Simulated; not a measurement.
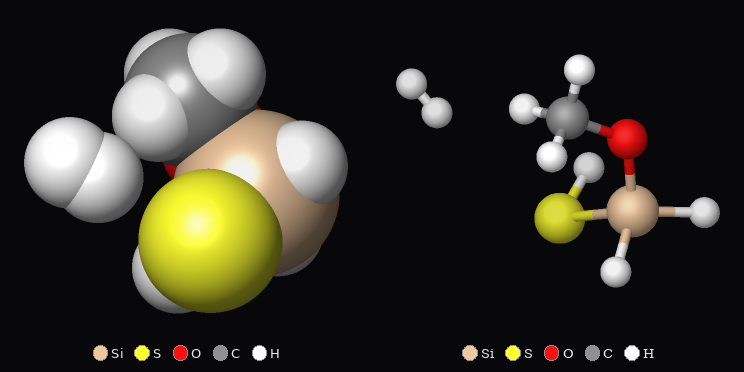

Simulated data, not a measurement (program: the program).

Two views of one molecule.

Description:

The species is CH8OSSi. Judged by distances it falls into 2 fragments: CH6OSSi, H2. This geometry has C1 symmetry. Coordination: 1 Si tetrahedral; 1 S bent; 1 O bent; 1 C tetrahedral.

A run of the PBE0-D4/def2-TZVP calculation behind this (12 atoms in its input) took 2.1 min on 4 threads of Arm Neoverse V1. The host was shared, so the time is rough. The program was a development build.
